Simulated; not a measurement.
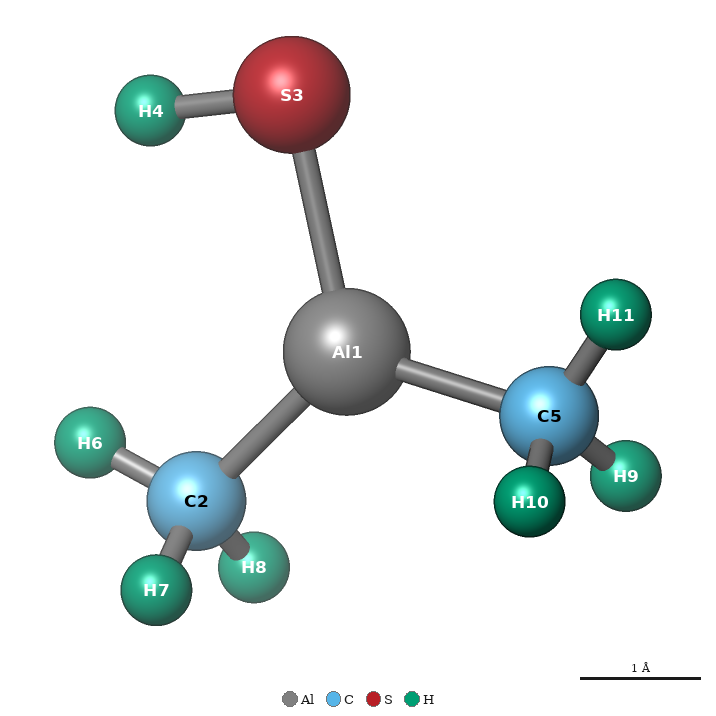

Orthographic view. Atoms fade into the background with distance from the viewer. The computed structure is the end point of a PBE0-D4/def2-TZVP optimisation.

Write a Z-matrix (Å, degrees) in the order of the atom numbers, with these reference atoms: 2 to 1; 3 to 1, 2; 4 to 3, 1, 2; 5 to 1, 2, 4; 6 to 2, 1, 5; 7 to 2, 6, 1; 8 to 2, 6, 7; 9 to 5, 1, 2; 10 to 5, 9, 1; 11 to 5, 10, 9.

```
Al 
C    1   1.950
S    1   2.196   2   120.0
H    3   1.343   1    94.4   2     0.0
C    1   1.948   2   123.8   4   180.0
H    2   1.092   1   113.3   5  -179.3
H    2   1.095   6   107.8   1   122.7
H    2   1.095   6   107.8   7   114.6
H    5   1.095   1   110.9   2    59.3
H    5   1.095   9   106.5   1   120.9
H    5   1.092  10   107.8   9  -115.5
```

The PBE0-D4/def2-TZVP run behind this (11 atoms in its input) took 2.5 min of wall time on 4 threads of Intel Xeon at 2.5 GHz. The host was shared, so the time is rough. The program was a development build.
